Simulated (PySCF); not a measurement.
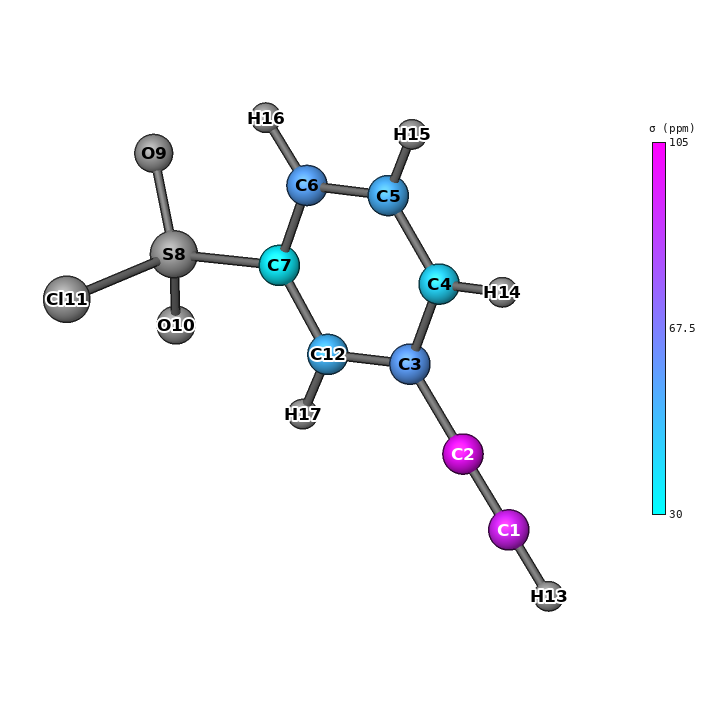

Atoms are coloured by their isotropic NMR shieldings (C only, the others grey). Computed geometry: GFN2-xTB optimisation. No frequency run is at hand to confirm it as a minimum. Level of theory: GIAO PBE0/pcSseg-1 NMR shielding, non-relativistic, gas phase (PySCF 2.14.0).

List the isotropic NMR shieldings of the C atoms.

| atom | σ (ppm) |
| --- | --- |
| C1 | 94.7 |
| C2 | 100.4 |
| C3 | 57.8 |
| C4 | 41.1 |
| C5 | 51.9 |
| C6 | 56.2 |
| C7 | 34.5 |
| C12 | 50.5 |

The PBE0/pcSseg-1 NMR shielding run behind this (17 atoms in its input) took 3 min of wall time on one thread (processor not recorded).
